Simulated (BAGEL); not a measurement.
# PBE0/6-31G(d) (density fitting with qzvpp-jkfit, spherical functions) run of C3H4BO+ (SMILES BOc1c[cH+]1)

What is the energy change on altering one bond length of C3H4BO+ at PBE0/6-31G* (density fitting with qzvpp-jkfit, spherical functions)? 

The calculation is run with BAGEL 1.2.2.

1 further run of the same task is left out (set aside as unsound or not needed).

## Step 1: The system as given

C3H4BO+ has 9 atoms, charge +1, and is taken as a singlet. As SMILES, `BOc1c[cH+]1`. The coordinates come from a GFN2-xTB relaxation. This is one conformer, not always the lowest.

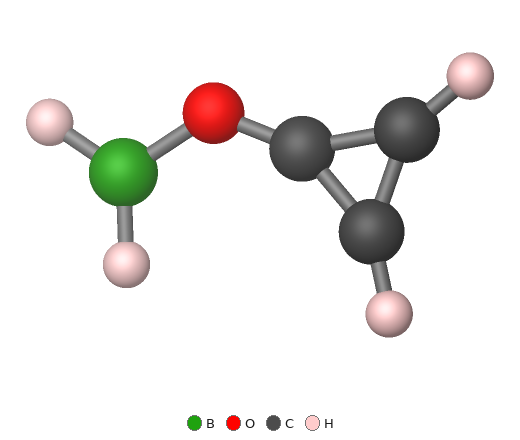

Viewed from a chosen angle; boron green, oxygen red, carbon dark grey, hydrogen pink.

## Step 2: The energy at PBE0/6-31G(d) (density fitting with qzvpp-jkfit, spherical functions)

Contents of job.json:

```json
{ "bagel" : [

{
  "title" : "molecule",
  "basis" : "6-31gs.json",
  "df_basis" : "qzvpp-jkfit",
  "angstrom" : "true",
  "geometry" : [
    { "atom" : "B", "xyz" : [   -0.242950,    0.881770,    1.737170 ] },
    { "atom" : "O", "xyz" : [   -0.107640,    1.044060,    0.353130 ] },
    { "atom" : "C", "xyz" : [    0.042650,    0.127440,   -0.489370 ] },
    { "atom" : "C", "xyz" : [    0.179230,   -1.220260,   -0.849210 ] },
    { "atom" : "C", "xyz" : [    0.203160,   -0.256700,   -1.820990 ] },
    { "atom" : "H", "xyz" : [   -0.366030,    1.878000,    2.324820 ] },
    { "atom" : "H", "xyz" : [   -0.227610,   -0.187800,    2.207470 ] },
    { "atom" : "H", "xyz" : [    0.232570,   -2.261910,   -0.603970 ] },
    { "atom" : "H", "xyz" : [    0.286620,   -0.004600,   -2.859040 ] }
  ]
},
{ "title" : "ks", "xc_func" : "pbe0", "charge" : 1 },
{ "title" : "print", "file" : "orbitals.molden", "orbitals" : "true" }

]}
```

The basis set 6-31G* is read from a file made from the Basis Set Exchange's data (not shown).

Run with:

```bash
$ BAGEL_NUM_THREADS=1 BAGEL job.json > job.out
```

Log:

```text
* using 1 threads per process

  ===============================================================
  ===============================================================

  *** Geometry ***

  { "atom" : "B", "xyz" : [     -0.459109,      1.666304,      3.282776 ] },
  { "atom" : "O", "xyz" : [     -0.203410,      1.972987,      0.667319 ] },
  { "atom" : "C", "xyz" : [      0.080597,      0.240827,     -0.924775 ] },
  { "atom" : "C", "xyz" : [      0.338696,     -2.305957,     -1.604774 ] },
  { "atom" : "C", "xyz" : [      0.383917,     -0.485093,     -3.441172 ] },
  { "atom" : "H", "xyz" : [     -0.691696,      3.548906,      4.393273 ] },
  { "atom" : "H", "xyz" : [     -0.430121,     -0.354891,      4.171514 ] },
  { "atom" : "H", "xyz" : [      0.439494,     -4.274390,     -1.141338 ] },
  { "atom" : "H", "xyz" : [      0.541633,     -0.008693,     -5.402803 ] },

  Number of auxiliary basis functions:      449

  Since a DF basis is specified, we compute 2- and 3-index integrals:
    o Being stored without compression. Storage requirement is 0.022 GB

  Number of basis functions:       78
  Number of electrons      :       35

    * METHOD: MOLECULE                             0.33

  *** Kohn-Sham DFT ***

    * Removing 16953 points whose weight is below 1.00e-10
    * Grid points: 117201

  === Nuclear Repulsion ===
   141.5049730475

       - DIIS with orbital gradients will be used.

  === KS iteration (pbe0 / 6-31gs.json) ===
      0       -182.10650013          0.16477272           0.44
      1       -163.26522732          0.15805063           0.42
      2       -185.85369115          0.18769269           0.42
      3       -204.21160636          0.10969020           0.42
      4       -207.54896173          0.13937197           0.42
      5       -215.03824975          0.05666601           0.42
      6       -215.57921476          0.04146249           0.42
      7       -216.02498201          0.02000031           0.42
      8       -216.13190239          0.01029810           0.42
      9       -216.13516630          0.01041619           0.42
     10       -216.17964649          0.00029920           0.42
     11       -216.17966789          0.00023738           0.42
     12       -216.17968745          0.00008474           0.43
     13       -216.17969005          0.00001850           0.42
     14       -216.17969016          0.00000684           0.43
     15       -216.17969018          0.00000212           0.42
     16       -216.17969018          0.00000055           0.42
     17       -216.17969018          0.00000019           0.43
     18       -216.17969018          0.00000009           0.42
     19       -216.17969018          0.00000003           0.42
     20       -216.17969018          0.00000001           0.43
     21       -216.17969018          0.00000000           0.43
    * SCF iteration converged.

    * Permanent dipole moment:
           (   -0.145720,     0.944808,     0.774240) a.u.

    * METHOD: KS                                  10.23

    * METHOD: PRINT                                0.04

  ===============================================================
```

It took 11 s on 1 thread of Arm Neoverse N1, shared host; peak memory 0.42 GiB.

## Step 3: The distorted shape, same level

Contents of job.json:

```json
{ "bagel" : [

{
  "title" : "molecule",
  "basis" : "6-31gs.json",
  "df_basis" : "qzvpp-jkfit",
  "angstrom" : "true",
  "geometry" : [
    { "atom" : "B", "xyz" : [      -0.283543,       0.833083,       2.152383 ] },
    { "atom" : "O", "xyz" : [      -0.107640,       1.044060,       0.353130 ] },
    { "atom" : "C", "xyz" : [       0.042650,       0.127440,      -0.489370 ] },
    { "atom" : "C", "xyz" : [       0.179230,      -1.220260,      -0.849210 ] },
    { "atom" : "C", "xyz" : [       0.203160,      -0.256700,      -1.820990 ] },
    { "atom" : "H", "xyz" : [      -0.406623,       1.829313,       2.740033 ] },
    { "atom" : "H", "xyz" : [      -0.268203,      -0.236487,       2.622683 ] },
    { "atom" : "H", "xyz" : [       0.232570,      -2.261910,      -0.603970 ] },
    { "atom" : "H", "xyz" : [       0.286620,      -0.004600,      -2.859040 ] }
  ]
},

{
  "title" : "ks",
  "xc_func" : "pbe0",
  "charge" : 1
},

{
  "title" : "print",
  "file" : "orbitals.molden",
  "orbitals" : "true"
}

]}
```

The basis set 6-31G* is read from a file made from the Basis Set Exchange's data (not shown).

Run with:

```bash
$ BAGEL_NUM_THREADS=1 BAGEL job.json > job.out
```

Log:

```text
* using 1 threads per process

  ===============================================================
  ===============================================================

  *** Geometry ***

  { "atom" : "B", "xyz" : [     -0.535819,      1.574299,      4.067414 ] },
  { "atom" : "O", "xyz" : [     -0.203410,      1.972987,      0.667319 ] },
  { "atom" : "C", "xyz" : [      0.080597,      0.240827,     -0.924775 ] },
  { "atom" : "C", "xyz" : [      0.338696,     -2.305957,     -1.604774 ] },
  { "atom" : "C", "xyz" : [      0.383917,     -0.485093,     -3.441172 ] },
  { "atom" : "H", "xyz" : [     -0.768406,      3.456901,      5.177912 ] },
  { "atom" : "H", "xyz" : [     -0.506830,     -0.446896,      4.956153 ] },
  { "atom" : "H", "xyz" : [      0.439494,     -4.274390,     -1.141338 ] },
  { "atom" : "H", "xyz" : [      0.541633,     -0.008693,     -5.402803 ] },

  Number of auxiliary basis functions:      449

  Since a DF basis is specified, we compute 2- and 3-index integrals:
    o Being stored without compression. Storage requirement is 0.022 GB

  Number of basis functions:       78
  Number of electrons      :       35

    * METHOD: MOLECULE                             0.32

  *** Kohn-Sham DFT ***

    * Removing 16289 points whose weight is below 1.00e-10
    * Grid points: 117865

  === Nuclear Repulsion ===
   135.1021996357

       - DIIS with orbital gradients will be used.

  === KS iteration (pbe0 / 6-31gs.json) ===
      0       -181.10762828          0.15769672           0.44
      1       -149.73138622          0.12874569           0.42
      2       -161.27557137          0.16268564           0.42
      3       -205.86174895          0.09016014           0.42
      4       -205.54241051          0.10312062           0.42
      5       -207.65767695          0.09533589           0.42
      6       -207.30752568          0.09630754           0.42
      7       -159.74415771          0.21205316           0.42
      8       -201.74907853          0.14390941           0.42
      9       -215.13540212          0.04940709           0.42
     10       -215.60356343          0.03483563           0.42
     11       -216.05260688          0.01261003           0.42
     12       -216.09409227          0.01106542           0.43
     13       -216.13787722          0.00180791           0.43
     14       -216.13872608          0.00092590           0.43
     15       -216.13900627          0.00023606           0.42
     16       -216.13902445          0.00006931           0.42
     17       -216.13902631          0.00000557           0.42
     18       -216.13902633          0.00000231           0.43
     19       -216.13902633          0.00000123           0.42
     20       -216.13902633          0.00000052           0.43
     21       -216.13902633          0.00000019           0.43
     22       -216.13902633          0.00000006           0.42
     23       -216.13902633          0.00000003           0.43
     24       -216.13902633          0.00000001           0.43
    * SCF iteration converged.

    * Permanent dipole moment:
           (   -0.027890,     0.758854,    -0.219086) a.u.

    * METHOD: KS                                  11.51

    * METHOD: PRINT                                0.04

  ===============================================================
```

It took 12 s on 1 thread of Arm Neoverse N1, shared host; peak memory 0.42 GiB.

## Step 4: What came out

At PBE0/6-31G* (density fitting with qzvpp-jkfit, spherical functions):

```
                                                         quantity          value
                                        first shape: total energy  -216.17969 Eh
                                         first shape: HOMO energy      -14.51 eV
                                         first shape: LUMO energy       -7.22 eV
                                       first shape: HOMO–LUMO gap        7.29 eV
                                    distorted shape: total energy  -216.13903 Eh
                                     distorted shape: HOMO energy      -14.34 eV
                                     distorted shape: LUMO energy       -7.24 eV
                                   distorted shape: HOMO–LUMO gap        7.10 eV
energy change with the B1–O2 bond stretched from 1.400 to 1.820 Å       1.107 eV
```

In words: With the B1–O2 bond stretched from 1.400 to 1.820 Å the energy rises by 1.11 eV (26 kcal/mol). The first shape isn't relaxed at this level, so the change isn't measured from a minimum.
